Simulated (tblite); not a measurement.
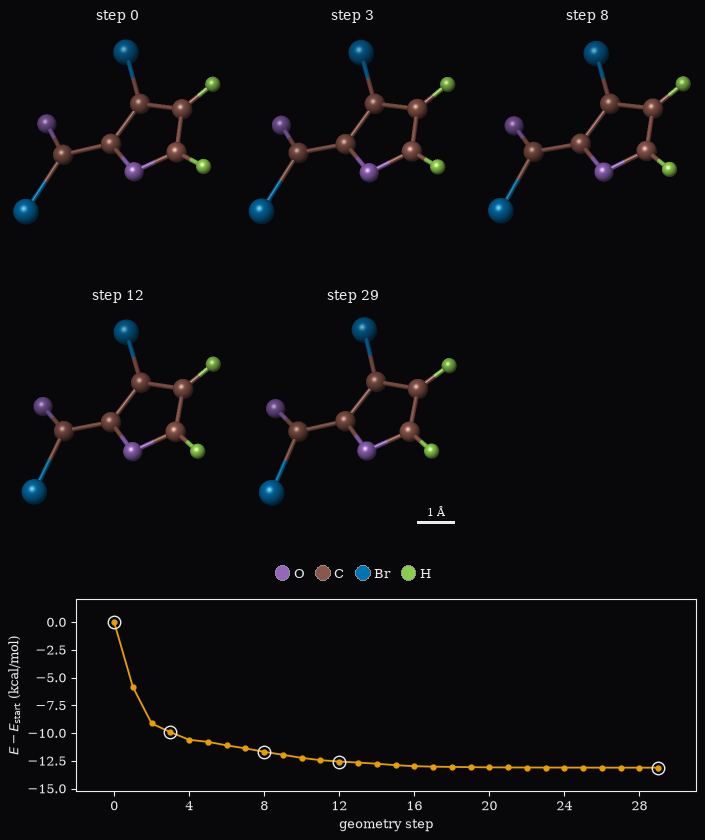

Frames of a relaxation of C$_{5}$H$_{2}$Br$_{2}$O$_{2}$, marked on the history of the run. Style: ball-and-stick. Shown at a tilt.

Method: tblite 0.8.0, GFN2-xTB geometry optimisation, gas phase. 

Describe the path.

Answer. A Br atom moves most after the best rigid fit: 0.35 Å. Largest moves by element: Br 0.35 Å, H 0.23 Å, O 0.22 Å, C 0.11 Å. Near-neighbour distances that change, for instance: C–O 1.284 → 1.187 Å, Br–C 1.914 → 1.965 Å, Br–C 1.900 → 1.861 Å, C–O 1.319 → 1.349 Å. Bond angles that change, for instance: O–C–C 115.6° → 128.7°, Br–C–C 123.6° → 111.4°, O–C–H 127.8° → 117.3°. Over 29 geometry steps the energy falls by 13.1 kcal/mol. From step 0 to 3: a C atom moves most (0.07 Å), energy −9.92 kcal/mol. From step 3 to 8: a Br atom moves most (0.13 Å), energy −1.77 kcal/mol. From step 8 to 12: a Br atom moves most (0.13 Å), energy −0.88 kcal/mol. From step 12 to 29: a Br atom moves most (0.11 Å), energy −0.55 kcal/mol.

```csv
step,"E − E(0), kcal/mol"
0,0.00
1,-5.85
2,-9.14
3,-9.92
4,-10.61
5,-10.79
6,-11.11
7,-11.38
8,-11.69
9,-11.96
10,-12.24
11,-12.44
12,-12.57
13,-12.66
14,-12.76
15,-12.89
16,-12.99
17,-13.03
18,-13.05
19,-13.07
20,-13.09
21,-13.10
22,-13.10
23,-13.11
24,-13.11
25,-13.11
26,-13.12
27,-13.12
28,-13.12
29,-13.12
```

Run time: the GFN2-xTB geometry optimisation behind this (11 atoms in its input) needed 0.18 s (wall time) on one thread of Arm Neoverse V2, with a peak memory of 0.18 GiB. The host was shared, so the time is rough.
